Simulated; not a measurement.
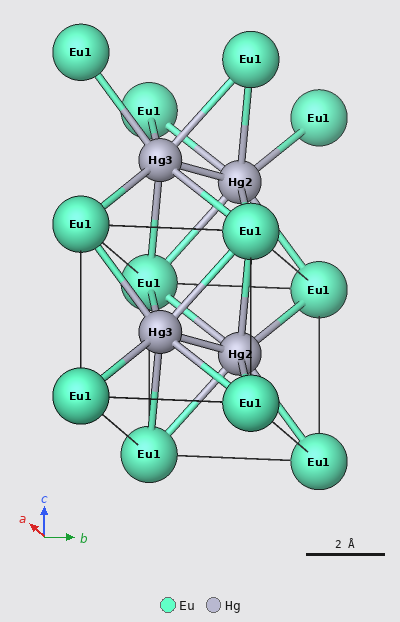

Figure 1. The structure (ball-and-stick view of the cell of the calculation, repeated 1 × 1 × 2, seen at an oblique angle; atoms are numbered from 1 in the order of the input). An atom can appear more than once, as a periodic image. Near neighbours in the periodic cell (some may lie outside the picture): Eu has 12 Hg at 3.47 Å; Hg has 6 Eu at 3.47 Å and 3 Hg at 2.53 Å.

# Run report: EuHg$_{2}$, single-point calculation

The run: single-point calculation of EuHg$_{2}$ (P6/mmm, 3 atoms in the cell). Method and program: DFT r2SCAN, scalar-relativistic, plane waves, PAW, no spin polarisation.

It belongs to a series of runs on one base structure; here: no spin polarisation. Figures and captions count atoms from 1; the log counts them from 0 in places.

**Output**
```
band count auto-derived: 36 (N_el = 57.0; filled up to band 29; 35 by the electrons, moments and atoms)
Engine: dft, aarch64-unknown-linux-gnu
Pseudopotentials: kind: paw
Pseudopotential: Eu, paw, valence charge 17, recommended cutoff 500 eV (meta_gga), Eu.paw
Pseudopotential: Hg, paw, valence charge 20, recommended cutoff 500 eV (meta_gga), Hg.paw
Functional definition: r2SCAN
  parameter k0 = 0.174
  parameter k1 = 0.065
  parameter a1 = 4.9479
  exchange = r2scan_x(k0 = k0, k1 = k1, a1 = a1)
  correlation = r2scan_c
Crystal: 3 atoms, lattice volume = 79.256 Å³
Basis set: ecut = 500 eV, 1997 PW (Γ), exchange–correlation on 144×144×144 points (64 copies of the dense FFT grid, shifted against one another)
Bands: 36, of which v1, the nominal top of the filled ones, is band 29 counted from 1 (28 counted from 0)
Symmetry: 24 space group operations
Space group: P6/mmm (ITA 191), of the structure as read, at distance tolerance 4.3e-5 Å
k-points: 70 of 800
Non-local potential: Eu, projectors of the file, l = 0: 3, l = 1: 2, l = 2: 2, l = 3: 3
Non-local potential: Hg, projectors of the file, l = 0: 3, l = 1: 2, l = 2: 2, l = 3: 1
PAW form: soft (Blöchl's): semilocal exchange-correlation on the pseudo side does not see the compensation charge
PAW frozen core: Eu, regenerated for the run's functional (the file was generated under x = pbe(κ = 0.804, μ = 0.2195149727645171), c = pbe(β = 0.06672455060314922))
PAW frozen core: Hg, regenerated for the run's functional (the file was generated under x = pbe(κ = 0.804, μ = 0.2195149727645171), c = pbe(β = 0.06672455060314922))
PAW one-centre angular grid: Eu, 2702 points (default); XC on 160 Gauss nodes
PAW one-centre angular grid: Hg, 590 points (default); XC on 160 Gauss nodes
Initial density: superposition of atomic densities (chi_scale 0.1, normalization cell)
Initial wavefunctions: pseudopotential atomic-orbital guess
Functional: x = r2scan, c = r2scan; τ floored in thin density (d = 2e-4 eV/Å³)
SCF iter   1: F=—  HF=-36428.362756 eV  |F-HF|=—  |Δ(HF+E_count)|=         —  Δρ=3.60e-2  dr2=1.54e0  dr2_τ=8.28e-2  ethr=3.10e-3  ⟨swp⟩=5.9  Hψ=8650  notcnv=0  defer=3
preconditioner: auto → Kerker (q_TF=auto, 2.582 Å⁻¹)  [metal: Δε(μ)=0.000 eV  Ē_g=8.372 eV  σ=0.050 eV  W_gap=0.00  n_scr=20 (ndim 8)  ℏωp=26.0 eV  f_vac=0.000  D(μ)=110.37/eV (n_scr^D=5364)]
SCF iter   2: F=—  HF=-36427.643510 eV  |F-HF|=—  |Δ(HF+E_count)|=   7.19e-1  Δρ=1.78e-2  dr2=4.09e-1  dr2_τ=1.18e-2  ethr=2.71e-3  ⟨swp⟩=2.0  Hψ=3363  notcnv=0  defer=73
SCF iter   3: F=—  HF=-36426.690979 eV  |F-HF|=—  |Δ(HF+E_count)|=   9.53e-1  Δρ=6.39e-3  dr2=4.03e-2  dr2_τ=1.41e-3  ethr=7.18e-4  ⟨swp⟩=2.6  Hψ=4268  notcnv=0  defer=73
SCF iter   4: F=—  HF=-36426.212465 eV  |F-HF|=—  |Δ(HF+E_count)|=   4.79e-1  Δρ=2.81e-3  dr2=9.63e-3  dr2_τ=2.93e-4  ethr=7.07e-5  ⟨swp⟩=3.2  Hψ=5142  notcnv=0  defer=48
SCF iter   5: F=—  HF=-36426.097094 eV  |F-HF|=—  |Δ(HF+E_count)|=   1.15e-1  Δρ=1.09e-3  dr2=1.28e-3  dr2_τ=1.05e-4  ethr=1.69e-5  ⟨swp⟩=2.7  Hψ=4522  notcnv=0  defer=48
SCF iter   6: F=—  HF=-36426.101302 eV  |F-HF|=—  |Δ(HF+E_count)|=         —  Δρ=3.54e-2  dr2=1.42e-1  dr2_τ=3.14e-2  ethr=2.25e-6  ⟨swp⟩=2.5  Hψ=4965  notcnv=0  defer=26
Mixer restart at iter 6: flushing history
SCF iter   7: F=—  HF=-36428.525044 eV  |F-HF|=—  |Δ(HF+E_count)|=    2.42e0  Δρ=5.05e-3  dr2=1.08e-2  dr2_τ=4.17e-4  ethr=2.25e-6  ⟨swp⟩=3.6  Hψ=6630  notcnv=0  defer=26
SCF iter   8: F=—  HF=-36428.443099 eV  |F-HF|=—  |Δ(HF+E_count)|=   8.19e-2  Δρ=1.07e-3  dr2=1.31e-3  dr2_τ=2.64e-4  ethr=2.25e-6  ⟨swp⟩=3.0  Hψ=5486  notcnv=0  defer=136
SCF iter   9: F=—  HF=-36428.476532 eV  |F-HF|=—  |Δ(HF+E_count)|=   3.34e-2  Δρ=2.48e-3  dr2=6.07e-3  dr2_τ=1.01e-5  ethr=2.25e-6  ⟨swp⟩=2.6  Hψ=4385  notcnv=0  defer=136
SCF iter  10: F=—  HF=-36428.429582 eV  |F-HF|=—  |Δ(HF+E_count)|=   4.69e-2  Δρ=7.22e-4  dr2=7.71e-4  dr2_τ=2.75e-5  ethr=2.25e-6  ⟨swp⟩=2.4  Hψ=4385  notcnv=0  defer=136
SCF iter  11: F=—  HF=-36428.427284 eV  |F-HF|=—  |Δ(HF+E_count)|=         —  Δρ=1.99e-4  dr2=5.22e-5  dr2_τ=1.89e-6  ethr=1.35e-6  ⟨swp⟩=2.3  Hψ=4678  notcnv=0  defer=103
Mixer restart at iter 11: flushing history
SCF iter  12: F=—  HF=-36428.427565 eV  |F-HF|=—  |Δ(HF+E_count)|=   2.82e-4  Δρ=2.13e-4  dr2=2.61e-5  dr2_τ=6.91e-7  ethr=9.16e-8  ⟨swp⟩=2.0  Hψ=3975  notcnv=0  defer=103
SCF iter  13: F=—  HF=-36428.427269 eV  |F-HF|=—  |Δ(HF+E_count)|=   2.97e-4  Δρ=7.30e-5  dr2=4.90e-6  dr2_τ=8.56e-7  ethr=4.57e-8  ⟨swp⟩=2.0  Hψ=4292  notcnv=0  defer=103
SCF iter  14: F=—  HF=-36428.427328 eV  |F-HF|=—  |Δ(HF+E_count)|=   5.98e-5  Δρ=7.41e-5  dr2=6.00e-6  dr2_τ=1.61e-8  ethr=8.59e-9  ⟨swp⟩=2.0  Hψ=4037  notcnv=0  defer=103
SCF iter  15: F=—  HF=-36428.427267 eV  |F-HF|=—  |Δ(HF+E_count)|=   6.14e-5  Δρ=2.27e-5  dr2=6.66e-7  dr2_τ=4.03e-9  ethr=8.59e-9  ⟨swp⟩=2.0  Hψ=4040  notcnv=0  defer=103
SCF iter  16: F=-36428.427262 eV  HF=-36428.427262 eV  |F-HF|=6.62e-10  |Δ(HF+E_count)|=   5.34e-6  Δρ=3.83e-6  dr2=1.91e-8  dr2_τ=3.17e-10  ethr=1.75e-10  ⟨swp⟩=9.5  Hψ=12113  notcnv=0
SCF 1 converged in 16 iterations: F = -36428.427262 eV  dr2 = 1.91e-8
  greatest PAW one-centre occupation: 1.001 electrons in one spin orbital (limit 2), on the Hg atom at site 2 (counted from 0), in its partial waves of l = 0
Symmetry: 8 space group operations
k-points: 155 of 800
SCF iter   1: F=-36425.145497 eV  HF=-36428.362773 eV  |F-HF|=3.22e0  |Δ(HF+E_count)|=         —  Δρ=3.60e-2  dr2=1.54e0  dr2_τ=8.28e-2  ethr=3.10e-3  ⟨swp⟩=5.8  Hψ=19167  notcnv=0  defer=4
SCF iter   2: F=-36425.802268 eV  HF=-36427.643525 eV  |F-HF|=1.84e0  |Δ(HF+E_count)|=   7.19e-1  Δρ=1.78e-2  dr2=4.09e-1  dr2_τ=1.18e-2  ethr=2.71e-3  ⟨swp⟩=2.0  Hψ=7449  notcnv=0  defer=160
SCF iter   3: F=-36426.049433 eV  HF=-36426.690919 eV  |F-HF|=6.41e-1  |Δ(HF+E_count)|=   9.53e-1  Δρ=6.39e-3  dr2=4.03e-2  dr2_τ=1.41e-3  ethr=7.18e-4  ⟨swp⟩=2.6  Hψ=9405  notcnv=0  defer=160
SCF iter   4: F=-36426.088217 eV  HF=-36426.212398 eV  |F-HF|=1.24e-1  |Δ(HF+E_count)|=   4.79e-1  Δρ=2.81e-3  dr2=9.62e-3  dr2_τ=2.93e-4  ethr=7.07e-5  ⟨swp⟩=3.2  Hψ=11393  notcnv=0  defer=98
SCF iter   5: F=-36426.093751 eV  HF=-36426.097100 eV  |F-HF|=3.35e-3  |Δ(HF+E_count)|=   1.15e-1  Δρ=1.09e-3  dr2=1.28e-3  dr2_τ=1.04e-4  ethr=1.69e-5  ⟨swp⟩=2.7  Hψ=10018  notcnv=0  defer=98
SCF iter   6: F=-36428.582568 eV  HF=-36426.101278 eV  |F-HF|=2.48e0  |Δ(HF+E_count)|=         —  Δρ=3.36e-2  dr2=1.14e-1  dr2_τ=3.24e-2  ethr=2.25e-6  ⟨swp⟩=2.5  Hψ=11010  notcnv=0  defer=50
Mixer restart at iter 6: flushing history
iteration 6: the lowest order of the open f orbitals that was found in this iteration's bands is taken; the next order that was found lies 4 meV over it there
SCF iter   7: F=-36428.596545 eV  HF=-36428.646098 eV  |F-HF|=4.96e-2  |Δ(HF+E_count)|=    2.54e0  Δρ=5.01e-3  dr2=7.74e-3  dr2_τ=9.48e-4  ethr=2.25e-6  ⟨swp⟩=4.4  Hψ=14804  notcnv=0  defer=50
SCF iter   8: F=-36428.596292 eV  HF=-36428.610314 eV  |F-HF|=1.40e-2  |Δ(HF+E_count)|=   3.58e-2  Δρ=2.40e-3  dr2=3.44e-3  dr2_τ=2.65e-4  ethr=2.25e-6  ⟨swp⟩=3.0  Hψ=11767  notcnv=0  defer=291
SCF iter   9: F=-36428.602669 eV  HF=-36428.623213 eV  |F-HF|=2.05e-2  |Δ(HF+E_count)|=   1.29e-2  Δρ=1.59e-3  dr2=2.35e-3  dr2_τ=1.13e-5  ethr=2.25e-6  ⟨swp⟩=2.1  Hψ=9633  notcnv=0  defer=291
SCF iter  10: F=-36428.603775 eV  HF=-36428.613063 eV  |F-HF|=9.29e-3  |Δ(HF+E_count)|=   1.02e-2  Δρ=1.07e-3  dr2=1.26e-3  dr2_τ=7.25e-6  ethr=2.25e-6  ⟨swp⟩=2.0  Hψ=10810  notcnv=0  defer=287
SCF iter  11: F=-36428.604733 eV  HF=-36428.604871 eV  |F-HF|=1.38e-4  |Δ(HF+E_count)|=   8.19e-3  Δρ=2.08e-4  dr2=7.74e-5  dr2_τ=1.04e-6  ethr=2.21e-6  ⟨swp⟩=2.0  Hψ=9600  notcnv=0  defer=288
SCF iter  12: F=-36428.604792 eV  HF=-36428.604831 eV  |F-HF|=3.89e-5  |Δ(HF+E_count)|=         —  Δρ=6.64e-5  dr2=2.61e-6  dr2_τ=1.71e-7  ethr=1.36e-7  ⟨swp⟩=2.1  Hψ=8812  notcnv=0  defer=288
Mixer restart at iter 12: flushing history
SCF iter  13: F=-36428.604793 eV  HF=-36428.604798 eV  |F-HF|=4.90e-6  |Δ(HF+E_count)|=   3.22e-5  Δρ=2.03e-5  dr2=1.82e-7  dr2_τ=8.59e-8  ethr=4.57e-9  ⟨swp⟩=2.0  Hψ=8857  notcnv=0  defer=288
SCF iter  14: F=-36428.604793 eV  HF=-36428.604813 eV  |F-HF|=1.91e-5  |Δ(HF+E_count)|=   1.42e-5  Δρ=4.56e-5  dr2=1.46e-6  dr2_τ=6.67e-9  ethr=3.20e-10  ⟨swp⟩=2.0  Hψ=8865  notcnv=0  defer=288
SCF iter  15: F=-36428.604795 eV  HF=-36428.604798 eV  |F-HF|=3.76e-6  |Δ(HF+E_count)|=   1.41e-5  Δρ=2.13e-5  dr2=5.18e-7  dr2_τ=5.89e-9  ethr=3.20e-10  ⟨swp⟩=2.2  Hψ=8913  notcnv=0  defer=288
SCF iter  16: F=-36428.604795 eV  HF=-36428.604795 eV  |F-HF|=2.96e-7  |Δ(HF+E_count)|=   3.13e-6  Δρ=7.23e-6  dr2=6.49e-8  dr2_τ=3.68e-9  ethr=3.20e-10  ⟨swp⟩=2.2  Hψ=8901  notcnv=0  defer=288
SCF iter  17: F=-36428.604795 eV  HF=-36428.604795 eV  |F-HF|=4.99e-8  |Δ(HF+E_count)|=   2.49e-7  Δρ=7.22e-6  dr2=4.70e-8  dr2_τ=1.08e-10  ethr=1.14e-10  ⟨swp⟩=9.4  Hψ=25484  notcnv=0
SCF 2 converged in 17 iterations: F = -36428.604795 eV  dr2 = 4.70e-8
SCF converged after 17 iterations
Free energy (F): -36428.604795 eV
Harris-Foulkes:  -36428.604795 eV  (|F-HF|=4.99e-8)
Internal energy: -36428.591976 eV  (E = F + TS)
E sigma→0 (E₀):  -36428.598385 eV
Entropy (-TS):   -0.012819 eV (-4.273 meV/atom)
Fermi energy:    14.255480 eV
--- Per-component energies (eV) ---
  E_band       = -851.109114
  E_kinetic    = 1572.420314
  E_local      = -7800.211088  (includes V_loc(G=0)·N_el)
  E_nonlocal   = 596.545794
  E_hartree    = 3328.471154
  E_xc         = -594.887418
  E_vxc        = -816.667459  (∫ρ·V_xc dr)
  E_paw        = -26331.983937  (= ΣΔE_a)
  E_vpaw       = -1114.468183  (= ΣTr[D̂ρ^β])
  E_aug_tail   = 0.000769  (compensation charges beyond the density's cutoff)
  E_vtau       = 54.335555  (kinetic-family band-sum trace: ∫τ·v_τ [+ j·A + Jᵃ·Aᵃ] dr)
  E_ewald      = -7198.930451
  E_core_change = -0.017112  (= ΣΔE_core)
  E_smearing   = -0.012819  (= −TS)
  E_closure    = 0.000000  (closes the sum)
  Σ components = -36428.604795   (vs F -36428.604795, Δ=0.00e0)
--- Forces (eV/Å), atoms counted from 1 ---
  atom   1  Eu     0.00000000     0.00000000     0.00000000
  atom   2  Hg     0.03024282     0.01746070     0.00000000
  atom   3  Hg    -0.03024282    -0.01746070     0.00000000
  max |Σ_I F_I| component: 0.00e0 eV/Å
--- Stress (GPa, compression-positive) ---
       17.594710       0.225120       0.000000
        0.225120      17.334764       0.000000
        0.000000       0.000000      -5.140986
  P = ⅓ Tr σ = 9.9295 GPa (99.295 kbar)
--- Band table (eV; the first three rows and the last of 155) ---
  k-point 0: bands = ["-103.8693", "-103.8378", "-51.8274", "-51.8266", "-51.6404", "-51.5868", "-51.5655", "-51.5648", "-28.3316", "-6.7406", "-6.7135", "-6.7051", "3.9995", "5.5789", "5.5799", "5.6120", "5.6129", "6.0812", "6.1812", "6.1815", "7.1247", "7.1258", "7.1767", "13.3303", "13.3332", "13.4204", "14.3254", "14.4389", "15.0330", "15.3531", "15.3600", "15.3771", "15.3983", "15.5146", "17.8617", "17.8620"]
  k-point 1: bands = ["-103.8693", "-103.8378", "-51.8274", "-51.8266", "-51.6404", "-51.5868", "-51.5655", "-51.5648", "-28.3314", "-6.7488", "-6.7132", "-6.7047", "4.0320", "5.5693", "5.5702", "5.6139", "5.6148", "6.1715", "6.1717", "6.1756", "7.1337", "7.1347", "7.1926", "13.1540", "13.3306", "13.4216", "13.6122", "14.3040", "15.2675", "15.3557", "15.3984", "15.5145", "15.5516", "15.8972", "17.7358", "17.7371"]
  k-point 2: bands = ["-103.8693", "-103.8378", "-51.8274", "-51.8266", "-51.6404", "-51.5868", "-51.5655", "-51.5648", "-28.3311", "-6.7685", "-6.7124", "-6.7039", "4.1073", "5.5481", "5.5489", "5.6163", "5.6172", "6.1487", "6.1489", "6.4440", "7.1547", "7.1554", "7.2313", "12.0344", "13.3240", "13.4064", "13.4246", "14.2663", "15.2743", "15.3623", "15.3986", "15.9301", "15.9675", "16.4960", "17.4768", "17.4801"]
  k-point 154: bands = ["-103.8588", "-103.8483", "-51.8441", "-51.7584", "-51.6356", "-51.6226", "-51.6047", "-51.5468", "-28.3263", "-6.8110", "-6.7633", "-6.7401", "4.3968", "4.7132", "5.0075", "5.3714", "5.6415", "6.7062", "6.8819", "7.0348", "7.4145", "7.8005", "9.3892", "9.9999", "13.3546", "13.4283", "13.4392", "13.6404", "13.8422", "14.0759", "14.3272", "15.3115", "15.3260", "15.3312", "18.1692", "18.6796"]
```

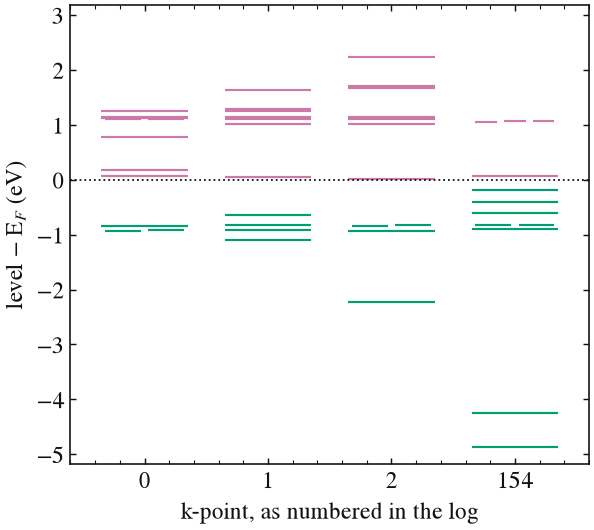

Figure 2. Kohn–Sham levels near the Fermi level (dotted) at the few k-points that the log prints; levels within 0.02 eV of each other stand side by side. The system is metallic on the full mesh.

This output came from the following input.

**Input**
```yaml
crystal:
  lattice:
    - [4.388569816, 0.0, 0.0]
    - [-2.194284908, 3.8006129469, 0.0]
    - [0.0, 0.0, 4.7517769085]
  atoms:
    - { symbol: Eu, position: [0.0, 0.0, 0.0] }
    - { symbol: Hg, position: [0.3333333333, 0.6666666667, 0.5] }
    - { symbol: Hg, position: [0.6666666667, 0.3333333333, 0.5] }
basis:
  ecutwfc: 500
  ecutrho_ratio: 4
kpoints:
  mp_grid: { grid: [10, 10, 8] }
hamiltonian:
  xc: r2scan
scf:
  occupations: { method: gaussian, width: 0.05 }
output:
  forces: true
  stress: true
  eigenvalues: true
```

Command:
```bash
dft run input.yaml --threads 8 --pin off --max-ram 15360MiB --backend cpu --events-out ev --progress --plain --runs-dir out
```

**Summary**

```json
{"quantity": "outcome", "value": "converged"}
{"quantity": "space group (tolerance 0.01 Å)", "value": "P6/mmm (191)"}
{"quantity": "electrons treated", "value": "57"}
{"quantity": "free energy", "value": "−36428.6048 eV"}
{"quantity": "Fermi energy", "value": "14.255 eV"}
{"quantity": "gap on the k-point mesh", "value": "none (metallic)"}
{"quantity": "pressure", "value": "9.93 GPa"}
{"quantity": "largest force (length of the vector)", "value": "0.035 eV/Å"}
{"quantity": "hardware", "value": "8 threads of Arm Neoverse N1, 112 GiB of memory available, shared host"}
{"quantity": "wall time", "value": "56 s (CPU time 6.9 min)"}
{"quantity": "peak memory", "value": "0.85 GiB"}
```

**Notes**

Warnings of the run: the search outside the symmetry group is no proof of a minimum. The f shell of Eu is treated without spin polarisation, U or localised f states, so volume, moduli and energies can differ much from those of the real material. Spin–orbit coupling is left out, which matters for Hg.
